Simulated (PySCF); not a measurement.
## Run report: GeSiNH$_{6}$Cl, geometry relaxation

The run: geometry relaxation of GeSiNH$_{6}$Cl, SMILES [NH2][GeH]([SiH3])[Cl]. Method and program: PBE0-D3(BJ)/def2-SVP geometry optimisation, gas phase (PySCF 2.14.0).

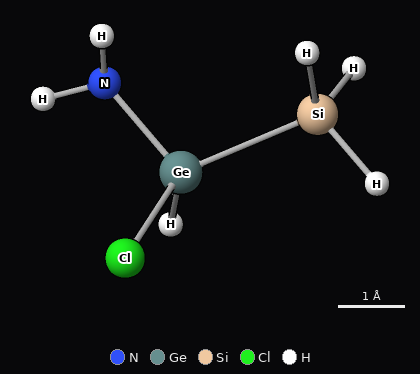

**Figure 1.** The input geometry (ball-and-stick view, seen at a tilt). Sticks mark near contacts.

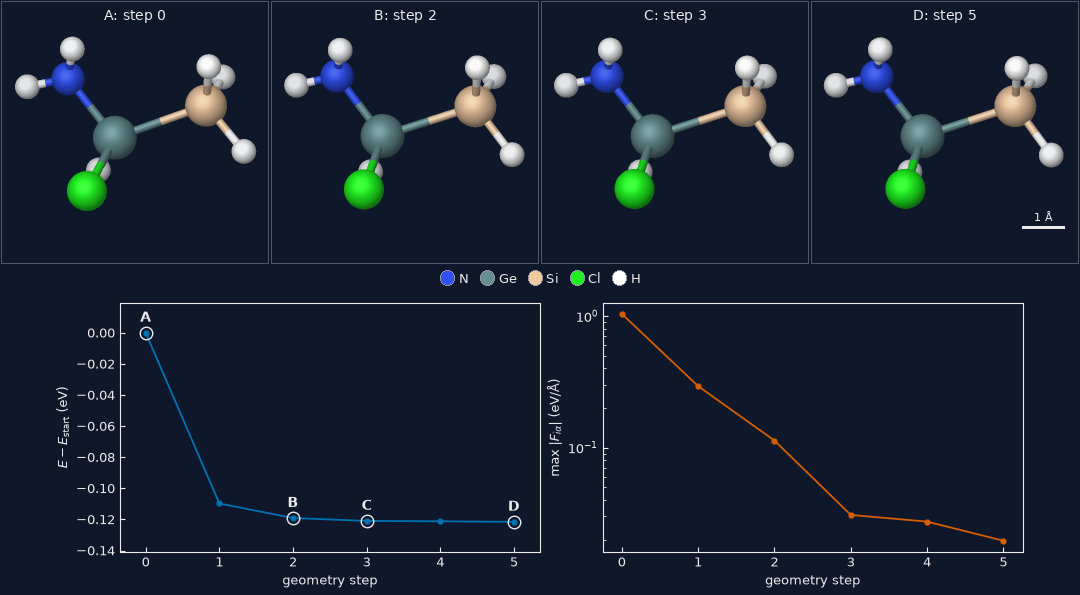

**Figure 2.** Frames of the relaxation (ball-and-stick view, seen on its broad side) above the curves, on which the letters mark them (steps are counted from 0).

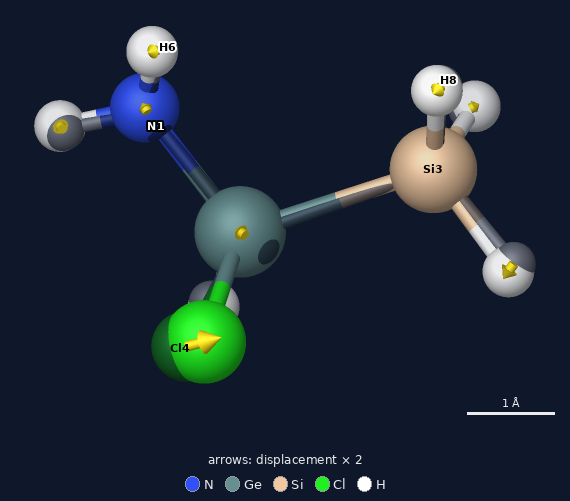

**Figure 3.** Start (faint) and end (solid) with the displacements as yellow arrows, magnified 2 times (ball-and-stick view, seen on its broad side). The two geometries are laid on each other by the best rigid fit. Cl4 moves most after the best rigid fit: 0.23 Å. By element the largest moves are Cl 0.23 Å, H 0.11 Å, Ge 0.08 Å, N 0.07 Å, Si 0.03 Å. Distances before and after: Ge2–Cl4 2.160 → 2.198 Å, Si3–H10 1.461 → 1.494 Å, Ge2–Si3 2.357 → 2.377 Å, N1–H5 1.011 → 1.017 Å. Among the angles that change: Si3–Ge2–Cl4 114.3° → 104.9°, N1–Ge2–H7 101.3° → 107.1°, N1–Ge2–Cl4 108.2° → 112.1°. The energy falls by 0.122 eV in 5 geometry steps. The largest force component goes from 1 to 0.02 eV/Å. (Atoms are counted from 1 in the order of the input.)

The input that produced these results follows, with the program's output.

Input file
```
{"job": {"xc": "PBE0", "basis": "def2-SVP", "d3": "d3bj", "grid": 2, "kind": "geom"}, "charge": 0, "multiplicity": 1}
N     -0.106662    -0.146974     1.813597
Ge    -0.721212     0.356957     0.170904
Si     0.978479     0.020558    -1.426473
Cl    -2.545622    -0.727487    -0.229754
H     -0.744368    -0.063926     2.593503
H      0.345129    -1.048345     1.880261
H     -1.229562     1.771667     0.462777
H      1.481523    -1.351473    -1.327223
H      0.467221     0.240633    -2.777937
H      2.075074     0.948389    -1.159654
```

The first line tells a small driver script what to run in PySCF; the rest is the geometry in Å.

Run as:
```bash
OMP_NUM_THREADS=1 python <driver script> task.json out
```

The program's output
```
step   0  E = -2883.97384836  max force = 0.020236
step   1  E = -2883.97788221  max force = 0.005716
step   2  E = -2883.97822590  max force = 0.002203
step   3  E = -2883.97829413  max force = 0.000599
step   4  E = -2883.97830353  max force = 0.000533
step   5  E = -2883.97831575  max force = 0.000381
optimisation converged
```

Trajectory as extended XYZ (Å, eV, eV/Å), 6 frames, from step=0 to step=5
```
10
Properties=species:S:1:pos:R:3:forces:R:3 step=0 energy=-78476.92566
N    -0.1067   -0.1470    1.8136    0.4545  -0.0360  -0.1652
Ge   -0.7212    0.3570    0.1709   -0.0312   0.3158   1.0406
Si    0.9785    0.0206   -1.4265   -0.2676  -0.0596   0.0794
Cl   -2.5456   -0.7275   -0.2298   -0.3994  -0.3696  -0.4052
H    -0.7444   -0.0639    2.5935   -0.2657   0.1657   0.0920
H     0.3451   -1.0483    1.8803    0.1324  -0.2498  -0.0719
H    -1.2296    1.7717    0.4628    0.0407   0.2254  -0.2923
H     1.4815   -1.3515   -1.3272    0.1442  -0.5380   0.0993
H     0.4672    0.2406   -2.7779   -0.2446   0.1161  -0.5322
H     2.0751    0.9484   -1.1597    0.4367   0.4301   0.1554
10
Properties=species:S:1:pos:R:3:forces:R:3 step=1 energy=-78477.03543
N    -0.1714   -0.0801    2.1393   -0.1665   0.0667  -0.0807
Ge   -0.8465    0.4448    0.5263   -0.2497  -0.0663  -0.2171
Si    0.7866    0.1035   -1.1739    0.0267  -0.0003   0.0919
Cl   -2.6142   -0.7557   -0.0938    0.2939   0.1699   0.1325
H    -0.8125    0.0615    2.9184    0.0665  -0.0351   0.0025
H     0.1642   -1.0401    2.1596    0.0032   0.0055   0.0175
H    -1.3789    1.8877    0.6640    0.0461  -0.1309   0.0689
H     1.2807   -1.3037   -1.0766   -0.0018   0.0171  -0.0135
H     0.2138    0.3475   -2.5295   -0.0387   0.0021   0.0328
H     1.9174    1.0503   -0.9282    0.0201  -0.0288  -0.0348
10
Properties=species:S:1:pos:R:3:forces:R:3 step=2 energy=-78477.04478
N    -0.1812   -0.0757    2.1312   -0.0501  -0.0115   0.0033
Ge   -0.8483    0.4485    0.5195   -0.0982  -0.0623  -0.1133
Si    0.7899    0.1045   -1.1698    0.0264   0.0149   0.0454
Cl   -2.5951   -0.7564   -0.0882    0.1070   0.0591   0.0388
H    -0.8163    0.0607    2.9148    0.0252  -0.0080   0.0078
H     0.1627   -1.0326    2.1528    0.0125   0.0082   0.0143
H    -1.3827    1.8790    0.6802   -0.0039   0.0157   0.0273
H     1.2770   -1.3045   -1.0783   -0.0057  -0.0016  -0.0040
H     0.2023    0.3504   -2.5178   -0.0239   0.0021   0.0019
H     1.9309    1.0419   -0.9389    0.0107  -0.0166  -0.0215
10
Properties=species:S:1:pos:R:3:forces:R:3 step=3 energy=-78477.04664
N    -0.1880   -0.0758    2.1293   -0.0092  -0.0126  -0.0030
Ge   -0.8501    0.4513    0.5155    0.0109   0.0068   0.0308
Si    0.7921    0.1067   -1.1675    0.0111   0.0113   0.0019
Cl   -2.5807   -0.7572   -0.0920   -0.0143  -0.0126  -0.0170
H    -0.8176    0.0573    2.9172    0.0016   0.0055  -0.0014
H     0.1680   -1.0281    2.1541    0.0090   0.0085  -0.0019
H    -1.3886    1.8796    0.6905    0.0013   0.0038  -0.0003
H     1.2691   -1.3059   -1.0803   -0.0077  -0.0053   0.0005
H     0.1911    0.3543   -2.5100   -0.0057   0.0004  -0.0018
H     1.9439    1.0335   -0.9512    0.0030  -0.0057  -0.0078
10
Properties=species:S:1:pos:R:3:forces:R:3 step=4 energy=-78477.04689
N    -0.1885   -0.0762    2.1301   -0.0077  -0.0063  -0.0019
Ge   -0.8500    0.4520    0.5168    0.0202   0.0113   0.0274
Si    0.7918    0.1079   -1.1672    0.0004   0.0035  -0.0040
Cl   -2.5781   -0.7576   -0.0965   -0.0141  -0.0113  -0.0140
H    -0.8173    0.0561    2.9187    0.0014   0.0022  -0.0010
H     0.1723   -1.0265    2.1551    0.0064   0.0045  -0.0017
H    -1.3891    1.8798    0.6937   -0.0013   0.0016  -0.0013
H     1.2633   -1.3068   -1.0813   -0.0054  -0.0030  -0.0001
H     0.1867    0.3567   -2.5078   -0.0016   0.0007  -0.0001
H     1.9479    1.0303   -0.9559    0.0018  -0.0032  -0.0034
10
Properties=species:S:1:pos:R:3:forces:R:3 step=5 energy=-78477.04722
N    -0.1879   -0.0770    2.1328   -0.0045   0.0048  -0.0001
Ge   -0.8482    0.4541    0.5209    0.0196   0.0106   0.0060
Si    0.7894    0.1101   -1.1679   -0.0128  -0.0090  -0.0076
Cl   -2.5722   -0.7572   -0.1059   -0.0025  -0.0016  -0.0008
H    -0.8153    0.0521    2.9228    0.0009  -0.0037   0.0008
H     0.1833   -1.0230    2.1572    0.0008  -0.0021  -0.0010
H    -1.3900    1.8806    0.7012   -0.0041  -0.0025  -0.0003
H     1.2488   -1.3091   -1.0853   -0.0005   0.0009  -0.0014
H     0.1765    0.3626   -2.5044    0.0023   0.0024   0.0011
H     1.9547    1.0226   -0.9658    0.0009   0.0002   0.0033
```

Summary

```csv
quantity,value
outcome,converged
total energy,−2883.978316 hartree
dipole moment,1.77 D
point group,C1
hardware,"1 CPU thread, shared host"
wall time,35 s
peak memory,0.57 GiB
```

Hardware used: one thread of Arm Neoverse V2. The machine was shared with other jobs.
